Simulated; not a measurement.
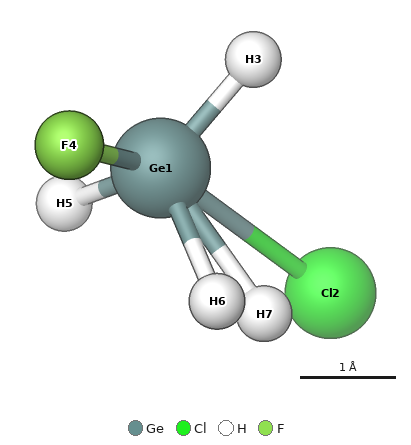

Fig. 1: The input geometry (ball-and-stick view, seen at a tilt; atoms are numbered from 1 in the order of the input). Sticks mark near contacts. Bond lengths as drawn: Cl–Ge 2.65 Å, F–Ge 1.74 Å and Ge–H 1.50 to 1.89 Å.

## Run report: GeH4ClF, molecular dynamics (part 1 of 4)

System: GeH4ClF.
Method: RHF/def2-SVP.

It belongs to a series of runs on one base structure; here: dynamics from the highest image of the converged band. Figures and captions count atoms from 1; the log counts them from 0 in places.

**What the program printed**
```
Engine: dft, x86_64-unknown-linux-gnu
Functional definition: HF
  exchange = exact_x
  correlation = 0
869 factors; integrals over basis functions are off by at most 3.1e-4 eV
mean field evaluation 1: about -71729.1863 eV, gradient 3.2e1 eV
mean field evaluation 2: about -71729.2181 eV, gradient 3.2e1 eV
mean field evaluation 4: about -71731.6382 eV, gradient 2.2e0 eV
mean field evaluation 8: about -71731.6610 eV, gradient 1.4e-4 eV
mean field -71731.66103306 eV, -2636.0899214987 hartree, gradient 2.6e-5 eV, S^2 0.000000; 0 other end points of the search recorded, 0 dependent functions left out
the calculation of the forces begins
reference -71731.66103306 eV, -2636.0899214987 hartree; 31, 31 occupied and 53, 53 virtual orbitals, 869 factors
md step     0: t =     0.00 fs  T =   300.0 K  F+E_penalty+E_count = -71731.66103306 eV  E_kin = 0.193890 eV  conserved = -71731.46714306 eV  (35 SCF iters)
these checks for a lower state are left out or cut short: starts, cluster_reference, orbital_swaps, neighbouring_geometries, increment
869 factors; integrals over basis functions are off by at most 3.2e-4 eV
mean field evaluation 16: about -71731.6574 eV, gradient 4.6e-3 eV
mean field -71731.65735210 eV, -2636.0897862259 hartree, gradient 6.1e-5 eV, S^2 0.000000; 0 other end points of the search recorded, 0 dependent functions left out
the calculation of the forces begins
reference -71731.65735210 eV, -2636.0897862259 hartree; 31, 31 occupied and 53, 53 virtual orbitals, 869 factors
md step     1: t =     0.50 fs  T =   294.3 K  F+E_penalty+E_count = -71731.65735210 eV  E_kin = 0.190223 eV  conserved = -71731.46712921 eV  (35 SCF iters)
[... from here on the SCF iterations and repeated set-up lines of each step are left out, up to the last step ...]
md step     2: t =     1.00 fs  T =   278.0 K  F+E_penalty+E_count = -71731.64669264 eV  E_kin = 0.179644 eV  conserved = -71731.46704895 eV  (36 SCF iters)
md step     3: t =     1.50 fs  T =   252.9 K  F+E_penalty+E_count = -71731.63039119 eV  E_kin = 0.163477 eV  conserved = -71731.46691406 eV  (36 SCF iters)
md step     4: t =     2.00 fs  T =   222.6 K  F+E_penalty+E_count = -71731.61063013 eV  E_kin = 0.143882 eV  conserved = -71731.46674829 eV  (36 SCF iters)
md step     5: t =     2.50 fs  T =   191.1 K  F+E_penalty+E_count = -71731.59006831 eV  E_kin = 0.123488 eV  conserved = -71731.46658081 eV  (36 SCF iters)
md step     6: t =     3.00 fs  T =   162.4 K  F+E_penalty+E_count = -71731.57137475 eV  E_kin = 0.104933 eV  conserved = -71731.46644188 eV  (37 SCF iters)
md step     7: t =     3.50 fs  T =   139.9 K  F+E_penalty+E_count = -71731.55676103 eV  E_kin = 0.090407 eV  conserved = -71731.46635419 eV  (37 SCF iters)
md step     8: t =     4.00 fs  T =   125.8 K  F+E_penalty+E_count = -71731.54762557 eV  E_kin = 0.081297 eV  conserved = -71731.46632887 eV  (36 SCF iters)
md step     9: t =     4.50 fs  T =   120.7 K  F+E_penalty+E_count = -71731.54437910 eV  E_kin = 0.078015 eV  conserved = -71731.46636457 eV  (36 SCF iters)
md step    10: t =     5.00 fs  T =   123.8 K  F+E_penalty+E_count = -71731.54646560 eV  E_kin = 0.080015 eV  conserved = -71731.46645013 eV  (36 SCF iters)
md step    11: t =     5.50 fs  T =   133.0 K  F+E_penalty+E_count = -71731.55253770 eV  E_kin = 0.085967 eV  conserved = -71731.46657032 eV  (36 SCF iters)
md step    12: t =     6.00 fs  T =   145.5 K  F+E_penalty+E_count = -71731.56071591 eV  E_kin = 0.094009 eV  conserved = -71731.46670679 eV  (35 SCF iters)
md step    13: t =     6.50 fs  T =   157.9 K  F+E_penalty+E_count = -71731.56889347 eV  E_kin = 0.102055 eV  conserved = -71731.46683863 eV  (35 SCF iters)
md step    14: t =     7.00 fs  T =   167.3 K  F+E_penalty+E_count = -71731.57508426 eV  E_kin = 0.108145 eV  conserved = -71731.46693954 eV  (36 SCF iters)
md step    15: t =     7.50 fs  T =   171.5 K  F+E_penalty+E_count = -71731.57784646 eV  E_kin = 0.110870 eV  conserved = -71731.46697652 eV  (35 SCF iters)
md step    16: t =     8.00 fs  T =   170.0 K  F+E_penalty+E_count = -71731.57677366 eV  E_kin = 0.109853 eV  conserved = -71731.46692098 eV  (35 SCF iters)
md step    17: t =     8.50 fs  T =   164.2 K  F+E_penalty+E_count = -71731.57288987 eV  E_kin = 0.106120 eV  conserved = -71731.46676950 eV  (36 SCF iters)
md step    18: t =     9.00 fs  T =   157.9 K  F+E_penalty+E_count = -71731.56862072 eV  E_kin = 0.102050 eV  conserved = -71731.46657037 eV  (36 SCF iters)
md step    19: t =     9.50 fs  T =   155.7 K  F+E_penalty+E_count = -71731.56701713 eV  E_kin = 0.100600 eV  conserved = -71731.46641683 eV  (36 SCF iters)
md step    20: t =    10.00 fs  T =   160.9 K  F+E_penalty+E_count = -71731.57036186 eV  E_kin = 0.103967 eV  conserved = -71731.46639480 eV  (37 SCF iters)
md step    21: t =    10.50 fs  T =   173.9 K  F+E_penalty+E_count = -71731.57893150 eV  E_kin = 0.112414 eV  conserved = -71731.46651714 eV  (36 SCF iters)
md step    22: t =    11.00 fs  T =   192.0 K  F+E_penalty+E_count = -71731.59083156 eV  E_kin = 0.124120 eV  conserved = -71731.46671132 eV  (36 SCF iters)
md step    23: t =    11.50 fs  T =   210.7 K  F+E_penalty+E_count = -71731.60306853 eV  E_kin = 0.136193 eV  conserved = -71731.46687535 eV  (36 SCF iters)
md step    24: t =    12.00 fs  T =   226.1 K  F+E_penalty+E_count = -71731.61307420 eV  E_kin = 0.146131 eV  conserved = -71731.46694310 eV  (36 SCF iters)
md step    25: t =    12.50 fs  T =   236.5 K  F+E_penalty+E_count = -71731.61972830 eV  E_kin = 0.152820 eV  conserved = -71731.46690857 eV  (35 SCF iters)
md step    26: t =    13.00 fs  T =   242.5 K  F+E_penalty+E_count = -71731.62350804 eV  E_kin = 0.156704 eV  conserved = -71731.46680418 eV  (35 SCF iters)
md step    27: t =    13.50 fs  T =   246.5 K  F+E_penalty+E_count = -71731.62601681 eV  E_kin = 0.159343 eV  conserved = -71731.46667383 eV  (36 SCF iters)
md step    28: t =    14.00 fs  T =   251.8 K  F+E_penalty+E_count = -71731.62929968 eV  E_kin = 0.162742 eV  conserved = -71731.46655737 eV  (35 SCF iters)
md step    29: t =    14.50 fs  T =   261.1 K  F+E_penalty+E_count = -71731.63520339 eV  E_kin = 0.168717 eV  conserved = -71731.46648649 eV  (36 SCF iters)
md step    30: t =    15.00 fs  T =   276.0 K  F+E_penalty+E_count = -71731.64485211 eV  E_kin = 0.178364 eV  conserved = -71731.46648769 eV  (36 SCF iters)
md step    31: t =    15.50 fs  T =   296.5 K  F+E_penalty+E_count = -71731.65823643 eV  E_kin = 0.191659 eV  conserved = -71731.46657710 eV  (36 SCF iters)
md step    32: t =    16.00 fs  T =   320.7 K  F+E_penalty+E_count = -71731.67400687 eV  E_kin = 0.207263 eV  conserved = -71731.46674398 eV  (36 SCF iters)
md step    33: t =    16.50 fs  T =   344.7 K  F+E_penalty+E_count = -71731.68972284 eV  E_kin = 0.222797 eV  conserved = -71731.46692554 eV  (36 SCF iters)
md step    34: t =    17.00 fs  T =   365.0 K  F+E_penalty+E_count = -71731.70287670 eV  E_kin = 0.235871 eV  conserved = -71731.46700557 eV  (36 SCF iters)
md step    35: t =    17.50 fs  T =   380.3 K  F+E_penalty+E_count = -71731.71264476 eV  E_kin = 0.245771 eV  conserved = -71731.46687393 eV  (36 SCF iters)
md step    36: t =    18.00 fs  T =   394.3 K  F+E_penalty+E_count = -71731.72137549 eV  E_kin = 0.254819 eV  conserved = -71731.46655693 eV  (36 SCF iters)
md step    37: t =    18.50 fs  T =   414.2 K  F+E_penalty+E_count = -71731.73395866 eV  E_kin = 0.267666 eV  conserved = -71731.46629256 eV  (36 SCF iters)
md step    38: t =    19.00 fs  T =   445.4 K  F+E_penalty+E_count = -71731.75424130 eV  E_kin = 0.287878 eV  conserved = -71731.46636321 eV  (35 SCF iters)
md step    39: t =    19.50 fs  T =   486.2 K  F+E_penalty+E_count = -71731.78101806 eV  E_kin = 0.314230 eV  conserved = -71731.46678823 eV  (36 SCF iters)
md step    40: t =    20.00 fs  T =   527.0 K  F+E_penalty+E_count = -71731.80784361 eV  E_kin = 0.340571 eV  conserved = -71731.46727269 eV  (35 SCF iters)
md step    41: t =    20.50 fs  T =   556.8 K  F+E_penalty+E_count = -71731.82733868 eV  E_kin = 0.359844 eV  conserved = -71731.46749512 eV  (36 SCF iters)
md step    42: t =    21.00 fs  T =   570.4 K  F+E_penalty+E_count = -71731.83598918 eV  E_kin = 0.368630 eV  conserved = -71731.46735918 eV  (36 SCF iters)
md step    43: t =    21.50 fs  T =   570.6 K  F+E_penalty+E_count = -71731.83574705 eV  E_kin = 0.368762 eV  conserved = -71731.46698473 eV  (36 SCF iters)
md step    44: t =    22.00 fs  T =   566.0 K  F+E_penalty+E_count = -71731.83234884 eV  E_kin = 0.365783 eV  conserved = -71731.46656559 eV  (36 SCF iters)
md step    45: t =    22.50 fs  T =   566.4 K  F+E_penalty+E_count = -71731.83233096 eV  E_kin = 0.366062 eV  conserved = -71731.46626904 eV  (36 SCF iters)
md step    46: t =    23.00 fs  T =   578.9 K  F+E_penalty+E_count = -71731.84034760 eV  E_kin = 0.374146 eV  conserved = -71731.46620128 eV  (36 SCF iters)
md step    47: t =    23.50 fs  T =   605.1 K  F+E_penalty+E_count = -71731.85744955 eV  E_kin = 0.391052 eV  conserved = -71731.46639777 eV  (36 SCF iters)
md step    48: t =    24.00 fs  T =   640.2 K  F+E_penalty+E_count = -71731.88056978 eV  E_kin = 0.413769 eV  conserved = -71731.46680037 eV  (36 SCF iters)
md step    49: t =    24.50 fs  T =   675.1 K  F+E_penalty+E_count = -71731.90357426 eV  E_kin = 0.436348 eV  conserved = -71731.46722625 eV  (36 SCF iters)
md step    50: t =    25.00 fs  T =   700.7 K  F+E_penalty+E_count = -71731.92024419 eV  E_kin = 0.452855 eV  conserved = -71731.46738899 eV  (36 SCF iters)
md step    51: t =    25.50 fs  T =   714.1 K  F+E_penalty+E_count = -71731.92860924 eV  E_kin = 0.461528 eV  conserved = -71731.46708092 eV  (37 SCF iters)
md step    52: t =    26.00 fs  T =   723.0 K  F+E_penalty+E_count = -71731.93376299 eV  E_kin = 0.467299 eV  conserved = -71731.46646444 eV  (36 SCF iters)
md step    53: t =    26.50 fs  T =   741.0 K  F+E_penalty+E_count = -71731.94504464 eV  E_kin = 0.478939 eV  conserved = -71731.46610530 eV  (36 SCF iters)
md step    54: t =    27.00 fs  T =   775.6 K  F+E_penalty+E_count = -71731.96771070 eV  E_kin = 0.501295 eV  conserved = -71731.46641595 eV  (36 SCF iters)
md step    55: t =    27.50 fs  T =   820.0 K  F+E_penalty+E_count = -71731.99711263 eV  E_kin = 0.529982 eV  conserved = -71731.46713056 eV  (37 SCF iters)
md step    56: t =    28.00 fs  T =   858.5 K  F+E_penalty+E_count = -71732.02249679 eV  E_kin = 0.554875 eV  conserved = -71731.46762190 eV  (36 SCF iters)
md step    57: t =    28.50 fs  T =   879.7 K  F+E_penalty+E_count = -71732.03613626 eV  E_kin = 0.568569 eV  conserved = -71731.46756761 eV  (35 SCF iters)
md step    58: t =    29.00 fs  T =   884.0 K  F+E_penalty+E_count = -71732.03844944 eV  E_kin = 0.571342 eV  conserved = -71731.46710719 eV  (36 SCF iters)
md step    59: t =    29.50 fs  T =   881.7 K  F+E_penalty+E_count = -71732.03635600 eV  E_kin = 0.569813 eV  conserved = -71731.46654258 eV  (36 SCF iters)
md step    60: t =    30.00 fs  T =   885.6 K  F+E_penalty+E_count = -71732.03853691 eV  E_kin = 0.572384 eV  conserved = -71731.46615301 eV  (35 SCF iters)
md step    61: t =    30.50 fs  T =   905.1 K  F+E_penalty+E_count = -71732.05107000 eV  E_kin = 0.584983 eV  conserved = -71731.46608700 eV  (36 SCF iters)
md step    62: t =    31.00 fs  T =   941.7 K  F+E_penalty+E_count = -71732.07498311 eV  E_kin = 0.608616 eV  conserved = -71731.46636730 eV  (36 SCF iters)
md step    63: t =    31.50 fs  T =   988.7 K  F+E_penalty+E_count = -71732.10590757 eV  E_kin = 0.639026 eV  conserved = -71731.46688123 eV  (36 SCF iters)
md step    64: t =    32.00 fs  T =  1034.6 K  F+E_penalty+E_count = -71732.13601210 eV  E_kin = 0.668650 eV  conserved = -71731.46736201 eV  (36 SCF iters)
md step    65: t =    32.50 fs  T =  1068.9 K  F+E_penalty+E_count = -71732.15829059 eV  E_kin = 0.690831 eV  conserved = -71731.46745929 eV  (37 SCF iters)
md step    66: t =    33.00 fs  T =  1090.5 K  F+E_penalty+E_count = -71732.17181447 eV  E_kin = 0.704810 eV  conserved = -71731.46700475 eV  (37 SCF iters)
md step    67: t =    33.50 fs  T =  1110.2 K  F+E_penalty+E_count = -71732.18382832 eV  E_kin = 0.717497 eV  conserved = -71731.46633162 eV  (37 SCF iters)
md step    68: t =    34.00 fs  T =  1142.4 K  F+E_penalty+E_count = -71732.20442055 eV  E_kin = 0.738302 eV  conserved = -71731.46611855 eV  (37 SCF iters)
md step    69: t =    34.50 fs  T =  1191.5 K  F+E_penalty+E_count = -71732.23667066 eV  E_kin = 0.770045 eV  conserved = -71731.46662530 eV  (37 SCF iters)
md step    70: t =    35.00 fs  T =  1246.6 K  F+E_penalty+E_count = -71732.27299596 eV  E_kin = 0.805649 eV  conserved = -71731.46734648 eV  (37 SCF iters)
md step    71: t =    35.50 fs  T =  1291.5 K  F+E_penalty+E_count = -71732.30235234 eV  E_kin = 0.834707 eV  conserved = -71731.46764560 eV  (36 SCF iters)
md step    72: t =    36.00 fs  T =  1318.8 K  F+E_penalty+E_count = -71732.31968611 eV  E_kin = 0.852311 eV  conserved = -71731.46737528 eV  (37 SCF iters)
md step    73: t =    36.50 fs  T =  1333.4 K  F+E_penalty+E_count = -71732.32861105 eV  E_kin = 0.861805 eV  conserved = -71731.46680620 eV  (37 SCF iters)
md step    74: t =    37.00 fs  T =  1348.2 K  F+E_penalty+E_count = -71732.33763548 eV  E_kin = 0.871350 eV  conserved = -71731.46628536 eV  (37 SCF iters)
md step    75: t =    37.50 fs  T =  1375.1 K  F+E_penalty+E_count = -71732.35479894 eV  E_kin = 0.888755 eV  conserved = -71731.46604362 eV  (37 SCF iters)
md step    76: t =    38.00 fs  T =  1420.0 K  F+E_penalty+E_count = -71732.38388693 eV  E_kin = 0.917720 eV  conserved = -71731.46616664 eV  (37 SCF iters)
md step    77: t =    38.50 fs  T =  1479.8 K  F+E_penalty+E_count = -71732.42297595 eV  E_kin = 0.956371 eV  conserved = -71731.46660518 eV  (37 SCF iters)
md step    78: t =    39.00 fs  T =  1544.4 K  F+E_penalty+E_count = -71732.46529996 eV  E_kin = 0.998119 eV  conserved = -71731.46718081 eV  (37 SCF iters)
md step    79: t =    39.50 fs  T =  1601.3 K  F+E_penalty+E_count = -71732.50242164 eV  E_kin = 1.034893 eV  conserved = -71731.46752825 eV  (36 SCF iters)
md step    80: t =    40.00 fs  T =  1643.5 K  F+E_penalty+E_count = -71732.52952159 eV  E_kin = 1.062170 eV  conserved = -71731.46735206 eV  (37 SCF iters)
md step    81: t =    40.50 fs  T =  1675.9 K  F+E_penalty+E_count = -71732.54980323 eV  E_kin = 1.083103 eV  conserved = -71731.46669977 eV  (36 SCF iters)
md step    82: t =    41.00 fs  T =  1713.0 K  F+E_penalty+E_count = -71732.57329223 eV  E_kin = 1.107138 eV  conserved = -71731.46615468 eV  (36 SCF iters)
md step    83: t =    41.50 fs  T =  1766.6 K  F+E_penalty+E_count = -71732.60806427 eV  E_kin = 1.141754 eV  conserved = -71731.46631053 eV  (36 SCF iters)
md step    84: t =    42.00 fs  T =  1833.0 K  F+E_penalty+E_count = -71732.65171516 eV  E_kin = 1.184669 eV  conserved = -71731.46704643 eV  (35 SCF iters)
md step    85: t =    42.50 fs  T =  1896.3 K  F+E_penalty+E_count = -71732.69323618 eV  E_kin = 1.225584 eV  conserved = -71731.46765218 eV  (35 SCF iters)
md step    86: t =    43.00 fs  T =  1942.6 K  F+E_penalty+E_count = -71732.72319156 eV  E_kin = 1.255521 eV  conserved = -71731.46767090 eV  (35 SCF iters)
md step    87: t =    43.50 fs  T =  1970.6 K  F+E_penalty+E_count = -71732.74078757 eV  E_kin = 1.273591 eV  conserved = -71731.46719691 eV  (36 SCF iters)
md step    88: t =    44.00 fs  T =  1990.3 K  F+E_penalty+E_count = -71732.75294201 eV  E_kin = 1.286355 eV  conserved = -71731.46658745 eV  (36 SCF iters)
md step    89: t =    44.50 fs  T =  2015.8 K  F+E_penalty+E_count = -71732.76898176 eV  E_kin = 1.302822 eV  conserved = -71731.46615958 eV  (36 SCF iters)
md step    90: t =    45.00 fs  T =  2057.1 K  F+E_penalty+E_count = -71732.79559033 eV  E_kin = 1.329508 eV  conserved = -71731.46608274 eV  (37 SCF iters)
md step    91: t =    45.50 fs  T =  2116.0 K  F+E_penalty+E_count = -71732.83396411 eV  E_kin = 1.367579 eV  conserved = -71731.46638487 eV  (36 SCF iters)
md step    92: t =    46.00 fs  T =  2185.4 K  F+E_penalty+E_count = -71732.87939351 eV  E_kin = 1.412454 eV  conserved = -71731.46693924 eV  (37 SCF iters)
md step    93: t =    46.50 fs  T =  2252.6 K  F+E_penalty+E_count = -71732.92335457 eV  E_kin = 1.455885 eV  conserved = -71731.46746984 eV  (36 SCF iters)
md step    94: t =    47.00 fs  T =  2306.1 K  F+E_penalty+E_count = -71732.95802204 eV  E_kin = 1.490418 eV  conserved = -71731.46760402 eV  (35 SCF iters)
md step    95: t =    47.50 fs  T =  2343.6 K  F+E_penalty+E_count = -71732.98185379 eV  E_kin = 1.514700 eV  conserved = -71731.46715379 eV  (36 SCF iters)
md step    96: t =    48.00 fs  T =  2375.9 K  F+E_penalty+E_count = -71733.00199259 eV  E_kin = 1.535543 eV  conserved = -71731.46644961 eV  (36 SCF iters)
md step    97: t =    48.50 fs  T =  2418.0 K  F+E_penalty+E_count = -71733.02897460 eV  E_kin = 1.562778 eV  conserved = -71731.46619699 eV  (37 SCF iters)
md step    98: t =    49.00 fs  T =  2475.3 K  F+E_penalty+E_count = -71733.06647816 eV  E_kin = 1.599788 eV  conserved = -71731.46669031 eV  (36 SCF iters)
md step    99: t =    49.50 fs  T =  2537.2 K  F+E_penalty+E_count = -71733.10719134 eV  E_kin = 1.639767 eV  conserved = -71731.46742386 eV  (36 SCF iters)
md step   100: t =    50.00 fs  T =  2587.4 K  F+E_penalty+E_count = -71733.13998795 eV  E_kin = 1.672250 eV  conserved = -71731.46773798 eV  (36 SCF iters)
md step   101: t =    50.50 fs  T =  2618.3 K  F+E_penalty+E_count = -71733.15968101 eV  E_kin = 1.692208 eV  conserved = -71731.46747339 eV  (34 SCF iters)
md step   102: t =    51.00 fs  T =  2634.9 K  F+E_penalty+E_count = -71733.16987125 eV  E_kin = 1.702966 eV  conserved = -71731.46690558 eV  (37 SCF iters)
md step   103: t =    51.50 fs  T =  2650.0 K  F+E_penalty+E_count = -71733.17911014 eV  E_kin = 1.712719 eV  conserved = -71731.46639067 eV  (35 SCF iters)
md step   104: t =    52.00 fs  T =  2675.6 K  F+E_penalty+E_count = -71733.19540476 eV  E_kin = 1.729242 eV  conserved = -71731.46616262 eV  (37 SCF iters)
md step   105: t =    52.50 fs  T =  2717.1 K  F+E_penalty+E_count = -71733.22236843 eV  E_kin = 1.756063 eV  conserved = -71731.46630589 eV  (36 SCF iters)
md step   106: t =    53.00 fs  T =  2771.2 K  F+E_penalty+E_count = -71733.25778207 eV  E_kin = 1.791016 eV  conserved = -71731.46676601 eV  (35 SCF iters)
md step   107: t =    53.50 fs  T =  2827.1 K  F+E_penalty+E_count = -71733.29452430 eV  E_kin = 1.827184 eV  conserved = -71731.46734044 eV  (35 SCF iters)
md step   108: t =    54.00 fs  T =  2872.1 K  F+E_penalty+E_count = -71733.32392341 eV  E_kin = 1.856233 eV  conserved = -71731.46769067 eV  (35 SCF iters)
md step   109: t =    54.50 fs  T =  2898.9 K  F+E_penalty+E_count = -71733.34104374 eV  E_kin = 1.873539 eV  conserved = -71731.46750513 eV  (35 SCF iters)
md step   110: t =    55.00 fs  T =  2912.4 K  F+E_penalty+E_count = -71733.34915006 eV  E_kin = 1.882307 eV  conserved = -71731.46684283 eV  (35 SCF iters)
md step   111: t =    55.50 fs  T =  2927.5 K  F+E_penalty+E_count = -71733.35833637 eV  E_kin = 1.892036 eV  conserved = -71731.46630050 eV  (35 SCF iters)
md step   112: t =    56.00 fs  T =  2955.5 K  F+E_penalty+E_count = -71733.37661193 eV  E_kin = 1.910139 eV  conserved = -71731.46647298 eV  (35 SCF iters)
md step   113: t =    56.50 fs  T =  2992.8 K  F+E_penalty+E_count = -71733.40145049 eV  E_kin = 1.934244 eV  conserved = -71731.46720664 eV  (35 SCF iters)
md step   114: t =    57.00 fs  T =  3023.6 K  F+E_penalty+E_count = -71733.42196448 eV  E_kin = 1.954171 eV  conserved = -71731.46779347 eV  (33 SCF iters)
```

Run time: the run behind this (7 atoms in its input) took 5.3 min of wall time on one thread of Intel Xeon 6975P-C (Granite Rapids), with a peak memory of 0.18 GiB. Launch command: `dft run input.yaml --threads 1 --pin off --max-ram 2048MiB --backend cpu --events-out ev --progress --plain --runs-dir out`. The host was shared, so the time is rough. The program was a development build.
